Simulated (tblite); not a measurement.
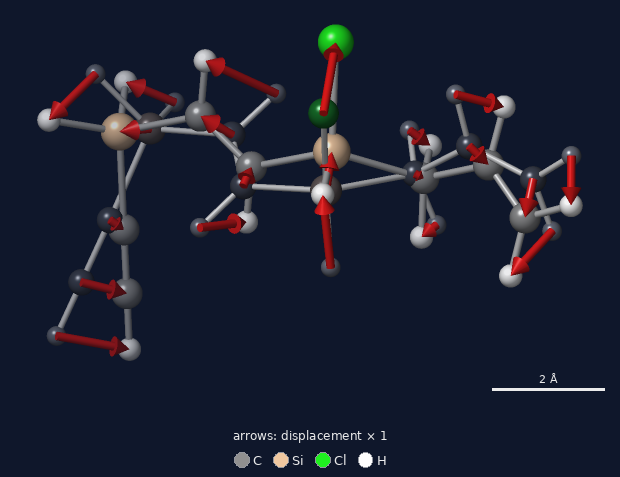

This is a relaxation of C$_{7}$H$_{11}$ClSi$_{2}$. The starting structure is drawn faded, the final one solid; red arrows show the displacements, at their true length. The two geometries are superimposed by the best rigid fit.

A ball-and-stick model, seen from a free direction.

All numbers below come from GFN2-xTB geometry optimisation, gas phase in tblite. 

What happened in the run?

The energy falls by 0.456 eV in 243 geometry steps. The largest move after the best rigid fit is that of the Cl atom, 1.74 Å. Largest moves by element: Cl 1.74 Å, H 1.70 Å, C 0.90 Å, Si 0.71 Å. Near-neighbour distances that change, for instance: Cl–Si 2.101 → 2.027 Å, C–Si 1.826 → 1.883 Å, C–Si 1.800 → 1.851 Å, C–Si 1.866 → 1.915 Å. Bond angles that change, for instance: Si–C–C 105.8° → 111.1°, C–Si–H 107.2° → 111.6°, H–Si–H 107.1° → 111.5°. Among other motions, groups turn about C–Si by about 85°, C–Si by about 25°, C–Si by about 25°.

Cost: the GFN2-xTB geometry optimisation behind this (21 atoms in its input) took 5 s of wall time on one thread of Arm Neoverse N1, with a peak memory of 0.18 GiB. The host was shared with other jobs.
